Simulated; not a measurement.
System: SrHfCl6.

```xyz
24
Lattice="-3.2815 5.6838 0.0000 6.5631 0.0000 0.0000 0.0000 0.0000 -18.1734" Properties=species:S:1:pos:R:3 pbc="T T T"
Sr    0.0000    3.7892  -15.1445
Sr    0.0000    0.0000   -9.0867
Sr    3.2816    1.8946   -3.0290
Hf    3.2816    1.8946  -12.1157
Hf    0.0000    3.7892   -6.0578
Hf    0.0000    0.0000    0.0000
Cl    2.1796    0.2224  -13.5159
Cl   -1.1019    2.1170   -7.4582
Cl    2.1797    4.0115   -1.4004
Cl    2.3843    3.6850  -13.5159
Cl   -0.8972    5.5795   -7.4582
Cl   -0.8972    1.7903   -1.4004
Cl    4.5639    0.1182  -16.7730
Cl    1.2824    2.0127  -10.7152
Cl   -1.9991    3.9073   -4.6575
Cl    4.1787    3.8934  -16.7730
Cl    4.1788    0.1042  -10.7152
Cl    0.8973    1.9988   -4.6575
Cl    1.1018    1.6722  -16.7730
Cl    4.3834    3.5668  -10.7152
Cl    1.1019    5.4614   -4.6575
Cl    5.2806    1.7765  -13.5159
Cl    1.9991    3.6710   -7.4582
Cl   -1.2824    5.5656   -1.4004
```

Space group R-3; a cell that goes back to a database of computed crystals (as listed there, or changed since), not necessarily the ambient phase; started from the MgTiF6-148 prototype, which need not be the ambient phase.

These are results of an electronic-structure code, DFT, PBEsol, plane waves, PAW, not measurements.

What can the converged valence pseudo-density and electron localisation function tell about the bonding?

Answer. Hf–Cl (2.44 Å): the density is about 0.52 e/Å³ at the midpoint; the ELF peaks at about 0.85 in the valence shell of Cl, 0.8 Å from its nucleus, and is about 0.35 at the midpoint.
Sr–Cl (2.89 Å): ρ at the midpoint is about 0.18 e/Å³; the ELF peaks at about 0.90 in the valence shell of Cl, 0.8 Å from its nucleus, and drops to about 0.10 between the two atoms (an ionic contact with no shared pair).

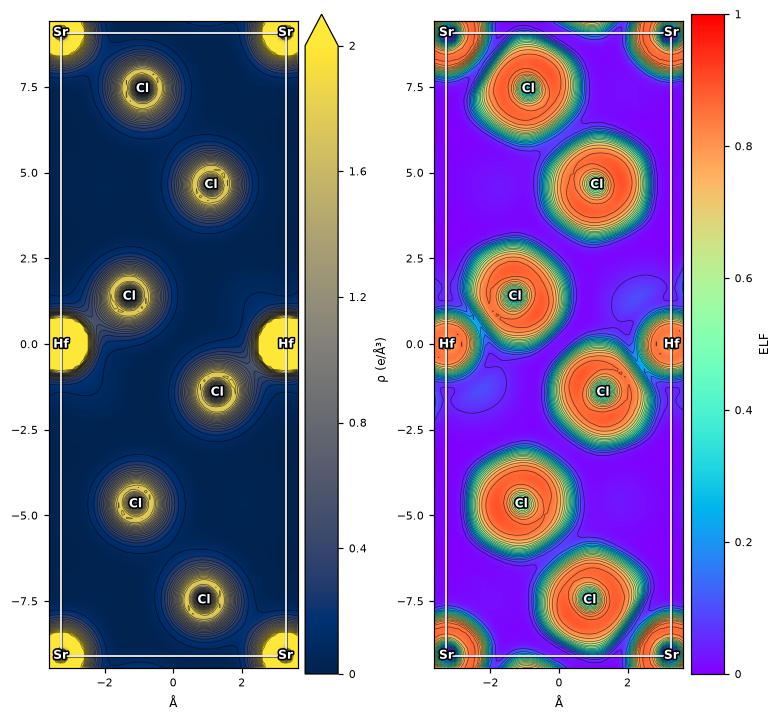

Computed valence pseudo-density and electron localisation function on the (100) plane of the conventional cell, in this order. 

Core electrons are frozen (PAW), and the valence fields are smoothed inside the atomic spheres.

Cost: the PBEsol relaxation behind this (8 atoms in its input) took 24 s of wall time on 4 threads of Arm Neoverse V2, with a peak memory of 0.71 GiB. The command was `dft run input.yaml --threads 4 --pin off --max-ram 4608MiB --backend cpu --events-out ev --progress --plain --runs-dir out`. The host was shared with other jobs. The program was a development build.
